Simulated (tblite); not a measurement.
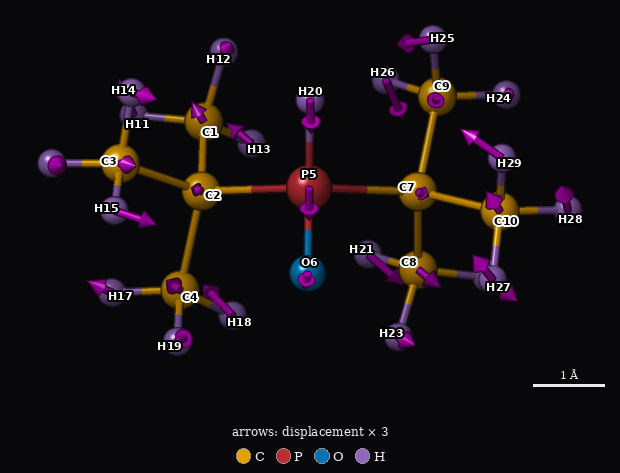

This is a relaxation of C$_{8}$H$_{19}$OP. The starting structure is drawn; purple arrows show the displacements, 3 times their true length. The two geometries are superimposed by the best rigid fit.

A ball-and-stick model, seen face on.

Theory: GFN2-xTB geometry optimisation, gas phase in tblite 0.8.0. 

> Which element moves most?

Hydrogen: up to 0.28 Å, against 0.21 Å for phosphorus.

> What happened in the run?

The energy falls by 30.4 kJ/mol in 93 geometry steps. The largest moves after the best rigid fit, 0.28 Å, are those of H atoms. Largest moves by element: H 0.28 Å, P 0.21 Å, C 0.15 Å, O 0.11 Å. Some distances before and after: O–P 1.504 → 1.464 Å, C–H 1.110 → 1.089 Å, C–C 1.549 → 1.529 Å, C–H 1.075 → 1.088 Å. Among the angles between lasting bonds that change: C–P–H 107.4° → 101.1°, C–P–C 111.0° → 117.0°, C–P–H 106.1° → 100.5°. Cost: 1.1 s on 1 thread of Arm Neoverse V1, on a shared host.
